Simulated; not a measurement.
# Layer-resolved density of states of Sc₂CCl₂ MXene monolayer

The density of states of Sc₂CCl₂ MXene monolayer, projected onto the atoms of each layer (LDA, 54 × 54 k-points in the plane). Symbols along the top name the layers, the dashed line is the valence edge. The brightest or darkest 1 % of values share one colour.

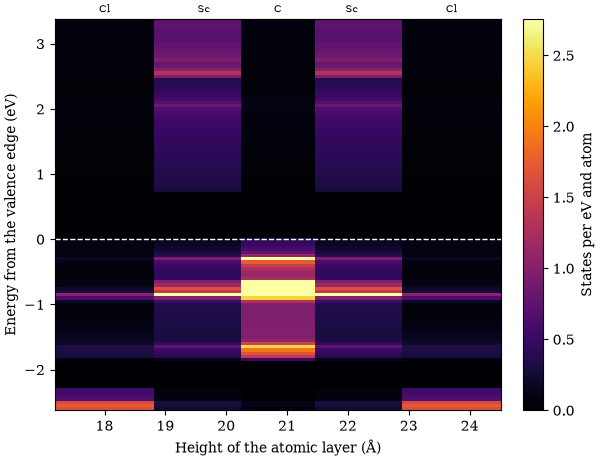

On this mesh of k-points the gap is 0.70 eV, and no layer has states in it. In the top 1 eV of the valence band the C layer at 20.8 Å has the most states per atom (1.97 per eV), in the lowest 1 eV of the conduction band the Sc layers at 19.6 and 22.1 Å (0.35). Whether such a sheet can be made isn't tested here.

Unless a measurement is named, the values are calculated.

Measured cost: 2.3 min on 4 threads of Arm Neoverse V1, shared host (SCF, bands and DOS, LDA, Sc2CCl2, 5 atoms, k-mesh 54×54×1, cutoff 420 eV).
